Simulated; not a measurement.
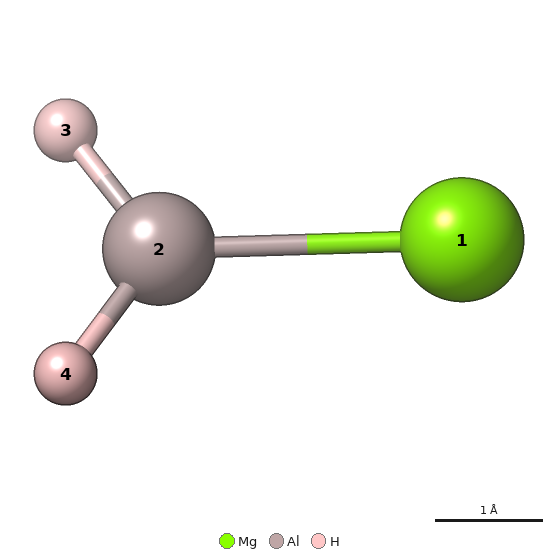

Orthographic view. Depth is shown by fading: the farther an atom, the more it takes the colour of the background. Charge 0, doublet. Computed geometry: PBE0-D4/def2-TZVP optimisation. No frequency run is at hand to confirm it as a minimum.

Give the distance matrix in Å.

```tsv
atom	Mg1	Al2	H3	H4
Mg1	0.00			
Al2	2.84	0.00		
H3	3.96	1.61	0.00	
H4	3.96	1.61	2.69	0.00
```

Time and hardware: the PBE0-D4/def2-TZVP relaxation behind this (4 atoms in its input) took 14 s (wall time) on 2 threads of Arm Neoverse N1. The host was shared, so the time is rough. The program was a development build.
